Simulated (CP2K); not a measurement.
Consider acetic acid at its PBE geometry (Å).

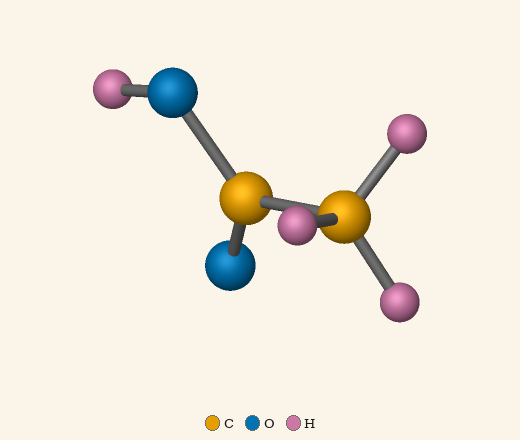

The molecule (carbon orange, oxygen blue, hydrogen pink).

```xyz
8

C    -0.9587   -0.1457    0.0144
C     0.4635    0.2992   -0.1911
O     1.3443   -0.4717    0.5304
O     0.8386    1.2192   -0.8974
H    -1.6299    0.4989   -0.5585
H    -1.0759   -1.1897   -0.3054
H    -1.2128   -0.1034    1.0816
H     2.2308   -0.1069    0.3260
```

Method: CP2K XAS_TDP, all-electron GAPW, PBEh(45%), aug-cc-pVDZ, TDA, GW2X-corrected core level, no relativity.

**Question.** Where do the O K-edge lines lie, and how strong are they?

Leading lines: O3 536.21 eV and O4 532.45 eV. The leading line of an atom is its first one with 35 % of the strongest within 2.5 eV of its lowest line over the strength cut. Core ionisation energies at this level: O3 539.82 and O4 537.98 eV.

The first six lines of each atom with a strength over 0.0015:

```tsv
atom	energy (eV)	states	strength, one atom	above the computed threshold
O3 (bonded to C and H)	536.21	1	0.0155	
	536.68	1	0.0195	
	538.39	1	0.0072	
	539.07	1	0.0032	
	539.39	1	0.0070	
	539.68	1	0.0153	
O4 (bonded to C)	532.45	1	0.0397	
	536.89	1	0.0034	
	537.49	2	0.0028	
	538.83	1	0.0035	yes
	539.21	1	0.0060	yes
	539.95	1	0.0026	yes
```

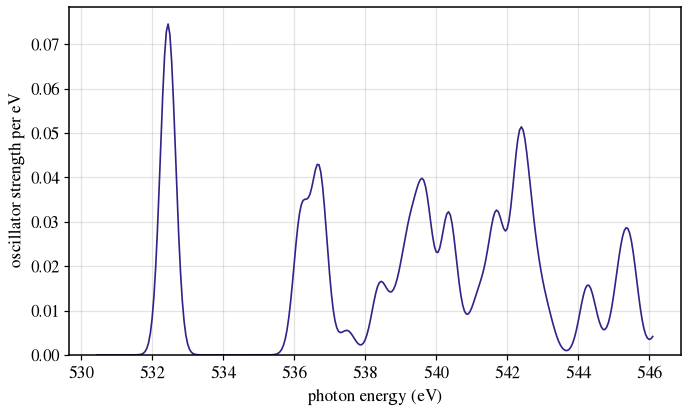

All atoms added, broadened by 0.5 eV.

Lines are vertical, at one geometry, with no vibrational structure. GW2X ionisation energies and lines can be off by 1 to 2 eV either way, and a good line position may hide errors that cancel. These values hold no scalar relativity, about 0.4 eV for O 1s. Rydberg lines, and the discretised continuum above threshold, depend on the basis and the box.

Run time: 14 s on 2 threads of Arm Neoverse V2, shared host (CP2K, core-level spectrum, PBEh(45%), all-electron, C2H4O2, 8 atoms, basis aug-cc-pVDZ).

[Banner, clock and machine lines of the logs are left out without a mark of their own.]

[Logs are printed without paths, hosts, clocks, repeated set-up lines and the standing remarks that a program may print on its own settings, such as how far it seeks lower states.]

[Hosts, paths, dates, database ids (printed as entryN), source tags and the programs' standing remarks are cut or masked in the printed files.]
